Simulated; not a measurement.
## Single-point calculation of SnO$_{2}$

The run: single-point calculation of SnO$_{2}$ (slab, 3 atoms in the cell). Method and program: DFT, PBEsol, plane waves, PAW, no spin polarisation.

Some settings of this run were made unusual or wrong on purpose. The geometry comes from this level: r2SCAN.

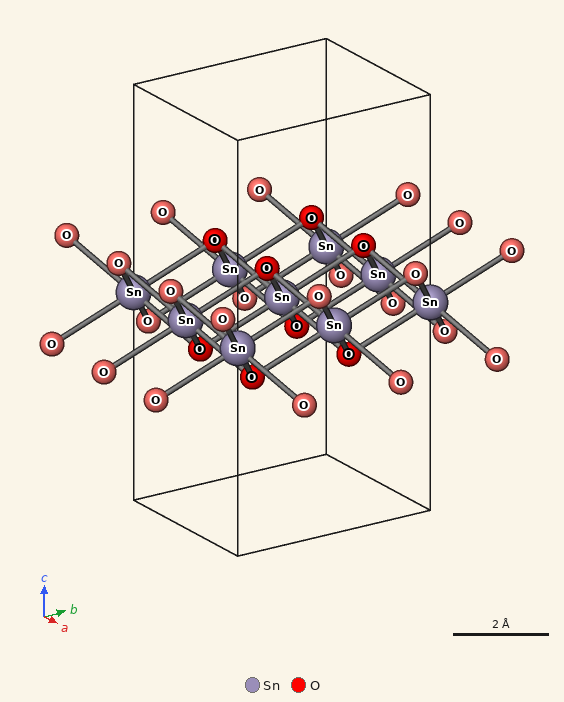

*The input geometry (ball-and-stick view of the 2 × 2 repeat of the cell, with the vacuum cut short, seen slightly off an axis; neighbours outside the cell are drawn fainter).*

Near neighbours in the crystal (not all of them lie inside the picture): Sn has 6 O at 2.09 Å; O has 3 Sn at 2.09 Å.

### Input file
```yaml
crystal:
  lattice:
    - [3.1889330004, 0.0, 0.0]
    - [-1.5944665002, 2.7616969893, 0.0]
    - [0.0, 0.0, 28.5336526072]
  atoms:
    - { symbol: Sn, position: [0.0, 0.0, 0.3154170314] }
    - { symbol: O, position: [0.3333333333, 0.6666666667, 0.3501534352] }
    - { symbol: O, position: [0.6666666667, 0.3333333333, 0.2806806276] }
  periodic: [true, true, false]
kpoints:
  mp_grid: { grid: [1, 1, 1] }
hamiltonian:
  xc: pbesol
scf:
  occupations: { method: fixed }
output:
  optics:
    e_range: [0.5, 6]
    de: 0.1
    sigma: 0.03
    scissors: 1.5
    scheme: fermi_dirac
    bands: auto
```

Launched with:
```bash
dft run input.yaml --threads 4 --pin off --max-ram 5529MiB --backend cpu --events-out ev --progress --plain --runs-dir out
```

### Output
```
Engine: dft, aarch64-unknown-linux-gnu
Pseudopotentials: kind: paw
Pseudopotential: Sn, paw, valence charge 14, recommended cutoff 420 eV (normal), Sn.paw
Pseudopotential: O, paw, valence charge 6, recommended cutoff 420 eV (normal), O.paw
Functional definition: PBEsol
  exchange = pbesol_x
  correlation = pbesol_c
Crystal: 3 atoms, lattice volume = 251.292 Å³
Basis set: ecut = 420 eV, 4955 PW (Γ)
Bands: 17, of which v1, the nominal top of the filled ones, is band 13 counted from 1 (12 counted from 0)
Symmetry: 12 space group operations
Space group: P-3m1 (ITA 164), of the structure as read, at distance tolerance 6.3e-5 Å
k-points: 1
Non-local potential: Sn, projectors of the file, l = 0: 2, l = 1: 2, l = 2: 2, l = 3: 2
Non-local potential: O, projectors of the file, l = 0: 2, l = 1: 2, l = 2: 1
PAW form: soft (Blöchl's): semilocal exchange-correlation on the pseudo side does not see the compensation charge
PAW frozen core: Sn, regenerated for the run's functional, and the local potential with it (the file was generated under x = pbe(κ = 0.804, μ = 0.2195149727645171), c = pbe(β = 0.06672455060314922))
PAW frozen core: O, regenerated for the run's functional, and the local potential with it (the file was generated under x = pbe(κ = 0.804, μ = 0.2195149727645171), c = pbe(β = 0.06672455060314922))
PAW one-centre angular grid: Sn, 590 points (default); XC on 64 Gauss nodes
PAW one-centre angular grid: O, 110 points (default); XC on 64 Gauss nodes
Initial density: superposition of atomic densities (neutral atoms: chi_scale 0, normalization atom), corrected by the library's trained network
Initial wavefunctions: pseudopotential atomic-orbital guess
Functional: x = pbesol(κ = 0.804, μ = 0.12345679012345678), c = pbesol(β = 0.046)
SCF iter   1: F=—  HF=-7062.500864 eV  |F-HF|=—  |Δ(HF+E_count)|=         —  Δρ=3.88e-2  dr2=1.79e0  ethr=1.77e-3  ⟨swp⟩=6.0  Hψ=102  notcnv=0  defer=2
preconditioner: auto → none  [insulator: Δε(μ)=3.405 eV  Ē_g=16.936 eV  n_scr=16 (ndim 8)  ℏωp=11.9 eV  f_vac=0.823  ε∞_Penn≈1.5]
SCF iter   2: F=—  HF=-7062.041628 eV  |F-HF|=—  |Δ(HF+E_count)|=   4.59e-1  Δρ=2.21e-2  dr2=4.91e-1  ethr=1.77e-3  ⟨swp⟩=5.0  Hψ=60  notcnv=0  defer=2
SCF iter   3: F=—  HF=-7061.924630 eV  |F-HF|=—  |Δ(HF+E_count)|=   1.17e-1  Δρ=9.28e-3  dr2=6.62e-2  ethr=1.77e-3  ⟨swp⟩=4.0  Hψ=34  notcnv=0  defer=2
SCF iter   4: F=—  HF=-7061.915840 eV  |F-HF|=—  |Δ(HF+E_count)|=   8.79e-3  Δρ=2.59e-3  dr2=6.31e-3  ethr=2.55e-4  ⟨swp⟩=3.0  Hψ=40  notcnv=0  defer=2
SCF iter   5: F=—  HF=-7061.914873 eV  |F-HF|=—  |Δ(HF+E_count)|=   9.67e-4  Δρ=3.56e-4  dr2=1.46e-4  ethr=2.43e-5  ⟨swp⟩=4.0  Hψ=39  notcnv=0  defer=2
SCF iter   6: F=—  HF=-7061.914990 eV  |F-HF|=—  |Δ(HF+E_count)|=   1.17e-4  Δρ=6.82e-5  dr2=1.39e-5  ethr=5.60e-7  ⟨swp⟩=4.0  Hψ=57  notcnv=0  defer=2
SCF iter   7: F=—  HF=-7061.914994 eV  |F-HF|=—  |Δ(HF+E_count)|=   4.10e-6  Δρ=1.73e-5  dr2=5.89e-7  ethr=5.36e-8  ⟨swp⟩=4.0  Hψ=40  notcnv=0  defer=2
SCF iter   8: F=—  HF=-7061.915000 eV  |F-HF|=—  |Δ(HF+E_count)|=   5.85e-6  Δρ=4.44e-6  dr2=2.51e-8  ethr=2.27e-9  ⟨swp⟩=3.0  Hψ=41  notcnv=0  defer=2
SCF iter   9: F=—  HF=-7061.915000 eV  |F-HF|=—  |Δ(HF+E_count)|=   6.48e-9  Δρ=5.09e-7  dr2=1.86e-10  ethr=9.65e-11  ⟨swp⟩=3.0  Hψ=34  notcnv=0  defer=2
SCF iter  10: F=—  HF=-7061.915000 eV  |F-HF|=—  |Δ(HF+E_count)|=  2.28e-10  Δρ=7.30e-8  dr2=1.14e-11  ethr=1.00e-12  ⟨swp⟩=4.0  Hψ=44  notcnv=0  defer=1
SCF iter  11: F=-7061.915000 eV  HF=-7061.915000 eV  |F-HF|=8.37e-11  |Δ(HF+E_count)|=  2.46e-11  Δρ=1.40e-8  dr2=3.80e-13  ethr=1.00e-12  ⟨swp⟩=13.0  Hψ=78  notcnv=0
SCF 1 converged in 11 iterations: F = -7061.915000 eV  dr2 = 3.80e-13
  greatest PAW one-centre occupation: 0.995 electrons in one spin orbital (limit 2), on the Sn atom at site 0 (counted from 0), in its partial waves of l = 2
```

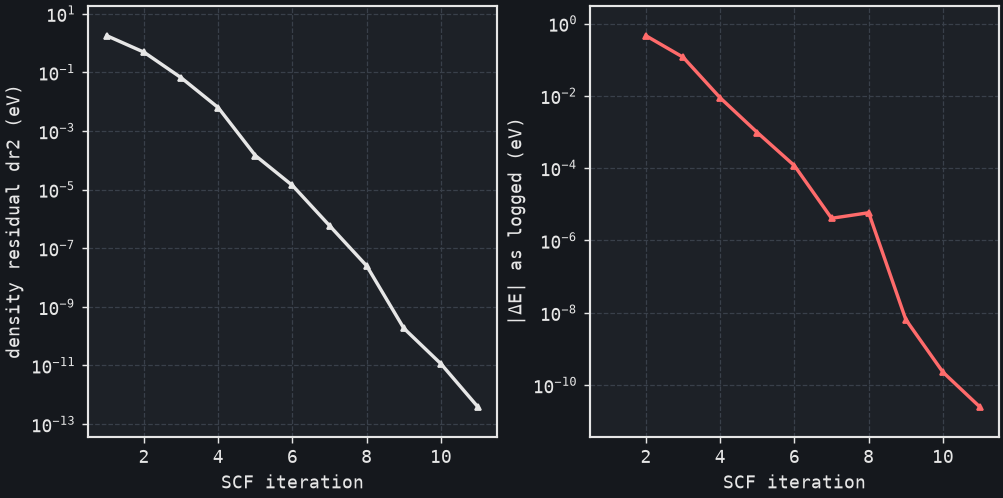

*Convergence of the self-consistent field: density residual dr2 and size of the energy change against the SCF iteration.*

The residual falls at every step.

```
NSCF: frozen V_eff on 1 k-points
Optics k sum: 0 of 1 k-points
Optics k sum: 1 of 1 k-points
Optics k sum: 0 of 1 k-points
Optics k sum: 1 of 1 k-points
Optics k sum: 0 of 1 k-points
Optics k sum: 1 of 1 k-points
NSCF: frozen V_eff on 1 k-points
Optics k sum: 0 of 1 k-points
Optics k sum: 1 of 1 k-points
Optics k sum: 0 of 1 k-points
Optics k sum: 1 of 1 k-points
Optics k sum: 0 of 1 k-points
Optics k sum: 1 of 1 k-points
NSCF: frozen V_eff on 1 k-points
Optics k sum: 0 of 1 k-points
Optics k sum: 1 of 1 k-points
Optics k sum: 0 of 1 k-points
Optics k sum: 1 of 1 k-points
Optics k sum: 0 of 1 k-points
Optics k sum: 1 of 1 k-points
output.optics: what the bands over the 127 summed would add to eps1, eps2 and the energy-loss function is held between a lower and an upper bound (12 Lanczos steps). eps1, eps2 and their loss function (loss_summed_bands) are given on every row as the summed bands alone make them. Along an axis, on a row where the two bounds hold the loss function to about 1 % of the greater of itself and 0.5 % of |1/eps|, its cell (loss_completed) is given, with the completed eps1 and eps2 that it is formed of (a cell that is left empty reads nan in the table and null in the record). The two bounds hold it so along every axis on all 56 rows up to 6.000 eV. The run works to bound the rows up to 28.129 eV and no higher ones: a peak of the loss function over that energy may be left empty with no warning. To have the run work for it, set output.optics.bands.spectra_wanted_up_to to a higher energy. To bound the rows up to 28.129 eV, whichever of them the table shows (the first pass's bands fell short of that, or broke a premise of the two bounds), the run solved the spectra's band pass at 108, 127 and 140 bands: the last pass reached no higher than the one whose spectra are given, or its own could not be completed for a cause that more bands do not mend, so that they are dropped. perfect_screening_sum, loss_f_sum_n_eff and, beside carriers, perfect_screening_limit are those of loss_summed_bands: over the bounded function the two sums would run over rows that are not all bounded, and lack what the bands left out lay past the top of the energy grid. Bounded is said of the bands left out alone, which are those that the basis at basis.ecutwfc holds: it says nothing of that cutoff, of the k-point mesh, of what the sum inside its cells errs by (eps2_relative_error), of the factors of all_electron_strengths, nor of how far the SCF is converged. The bands left out are taken at the k-points, and what their mean over the points' cells stands off that by is in neither bound: what is assumed of it, which the test of a row counts in, is 0.39 % of |eps| at the most among the values given; a lone k-point or star has no spread of its own, and two or three are taken to part by no less than one; an output.optics.nscf_kmesh whose points fall into four stars or more gives its own (unshifted, two points a side of a simple cubic cell, which gave two of 64 atoms their empty rows back, and three of a face- or body-centred one)
SCF converged after 11 iterations
Free energy (F): -7061.915000 eV
Harris-Foulkes:  -7061.915000 eV  (|F-HF|=8.37e-11)
Internal energy: -7061.915000 eV  (E = F + TS)
E sigma→0 (E₀):  -7061.915000 eV
Fermi energy:    -8.195914 eV
--- Per-component energies (eV) ---
  E_band       = -496.238179
  E_kinetic    = 551.821098
  E_local      = -44309.902207  (includes V_loc(G=0)·N_el)
  E_nonlocal   = 71.913585
  E_hartree    = 21958.321377
  E_xc         = -521.565399
  E_vxc        = -280.396902  (∫ρ·V_xc dr)
  E_paw        = -4383.495122  (= ΣΔE_a)
  E_vpaw       = -446.321656  (= ΣTr[D̂ρ^β])
  E_aug_tail   = 0.005153  (compensation charges beyond the density's cutoff)
  E_ewald      = 19570.631098
  E_core_change = 0.355416  (= ΣΔE_core)
  E_smearing   = -0.000000  (= −TS)
  E_closure    = 0.000000  (closes the sum)
  Σ components = -7061.915000   (vs F -7061.915000, Δ=0.00e0)
--- Band table (eV) ---
  k-point 0: bands = ["-29.2077", "-28.8782", "-28.8782", "-28.7859", "-28.7859", "-25.8941", "-23.6059", "-11.6521", "-8.6981", "-8.6981", "-8.6431", "-8.1959", "-8.1959", "-5.4087", "-2.4635", "-0.3470", "-0.2980"]
```

### File optics_head.txt
```
# E[eV]	eps2_xx	eps2_yy	eps2_zz	eps2_xy	eps2_xz	eps2_yz	eps1_xx	eps1_yy	eps1_zz	eps1_xy	eps1_xz	eps1_yz	loss_summed_bands_xx	loss_summed_bands_yy	loss_summed_bands_zz	eps1_completed_xx	eps1_completed_yy	eps1_completed_zz	eps2_completed_xx	eps2_completed_yy	eps2_completed_zz	loss_completed_xx	loss_co
# format = dft-optics/6
# eps_inf(xx yy zz) = 1.617218 1.617218 1.393971
# eps_inf_bands = all
# eps_inf_summed_bands(xx yy zz) = 1.605267 1.605267 1.381901
# eps_inf_completed(xx yy zz) = 1.617218 1.617218 1.393971
# k_sum = mesh_cells
# eps2_relative_error = 0.1173
# eps_inf_relative_error = 0.0151
# f_sum_n_eff(xx yy zz) = 22.150468 22.150468 21.621849 of n_electrons = 26.000000
# f_sum_n_eff_momentum_only(xx yy zz) = 13.300299 13.300299 12.975774
# loss_f_sum_n_eff(xx yy zz) = 24.083535 24.083535 23.171816
# perfect_screening_sum(xx yy zz) = 0.377051 0.377051 0.276359
# perfect_screening_sum_on_rows(xx yy zz) = 0.377077 0.377077 0.276386
# the maxima of the summed bands' own loss function (the loss_summed_bands columns) are measured between the rows too: peak_sampling_summed_bands says what part of their heights the rows count for, and missed_extrema_summed_bands lists those of which they count for under four fifths, the half width
# peak_sampling_summed_bands_xx(least_part_sampled least_sampled_at_ev n_extrema n_missed) = 9.902271e-1 5.027184661892142 4 0
# peak_sampling_summed_bands_yy(least_part_sampled least_sampled_at_ev n_extrema n_missed) = 9.902271e-1 5.027184661892142 4 0
# peak_sampling_summed_bands_zz(least_part_sampled least_sampled_at_ev n_extrema n_missed) = 9.788914e-1 4.934253759555278 2 0
# peak_sampling_completed and missed_extrema_completed say the same of the loss function that is bounded in the bands left out (the loss_completed columns), of its maxima between two points that are bounded alone
# peak_sampling_completed_xx(least_part_sampled least_sampled_at_ev n_extrema n_missed) = 9.905370e-1 5.026734177663058 4 0
# peak_sampling_completed_yy(least_part_sampled least_sampled_at_ev n_extrema n_missed) = 9.905370e-1 5.026734177663059 4 0
# peak_sampling_completed_zz(least_part_sampled least_sampled_at_ev n_extrema n_missed) = 9.791431e-1 4.934028327378897 2 0
# n_bands = 127
# n_bands_set_by = photon_energy
# the loss_summed_bands columns' heights are not shown to be converged in n_bands (drawn for output.optics.bands)
# valid_up_to_ev = 27.932503
# least_direct_gap_ev = 2.787229e0 at k(fractional) = 0.000000 0.000000 0.000000, k_point = 0, channel = 0, bands = 12 13 (counted from 0)
# evaluated_top_ev = 84.300000
# all_electron_strengths = true
# band_completion = completed
# the eps1, eps2 and loss_summed_bands columns, and eps_inf_summed_bands or eps1_interband_at_0, are the summed bands' own on every row. eps_inf is eps_inf_completed where that is given along all three axes. loss_summed_bands is the loss function of that eps1 and eps2 (beside carriers the total's).
# response = whole
# tolerance = 0.01
# method = lanczos_chains
# lanczos_steps = 12
# chains_run = together
# ended_by = wanted_rows_settled
# boundable_up_to_ev = 28.022503
# wanted_up_to_ev = 28.129482
# the run works to bound the rows up to wanted_up_to_ev and no higher ones, so that a peak of the completed columns over that energy may read nan with no warning: a higher spectra_wanted_up_to under output.optics.bands (a deck at auto types it in the place of auto) has the run work for it too
# change_inside_cells = 0.0039 (assumed)
# the bands left out are taken at the k-points, and what their mean over the points' cells stands off that by is in neither bound: this much, as a part of |eps| at the most among the values given, which the test of a row counts in (under method = linear_solves it holds an estimate of how far a sum a
# bound_at_0(xx yy zz) = bounded bounded bounded
# rows_by_bound_xx(bounded bounds_too_wide limited_by_band_error limited_by_mesh_spread above_boundable_range not_finite) = 56 0 0 0 0 0
# rows_by_bound_yy(bounded bounds_too_wide limited_by_band_error limited_by_mesh_spread above_boundable_range not_finite) = 56 0 0 0 0 0
# rows_by_bound_zz(bounded bounds_too_wide limited_by_band_error limited_by_mesh_spread above_boundable_range not_finite) = 56 0 0 0 0 0
# bounded_ranges_ev_xx = 0.500000-6.000000
# bounded_ranges_ev_yy = 0.500000-6.000000
# bounded_ranges_ev_zz = 0.500000-6.000000
```

### What the run reported

- outcome: converged
- electrons treated: 26
- free energy: −7061.9150 eV
- Fermi energy: −8.196 eV
- gap on the k-point mesh: 2.79 eV
- hardware: 4 threads of Arm Neoverse V1, 24 GiB of memory available, shared host
- wall time: 21 s (CPU time 71 s)
- peak memory: 0.82 GiB

### Diagnosis

Some settings of this run were drawn to be unusual or wrong. It converged; results that depend on the unusual settings are not reference values.
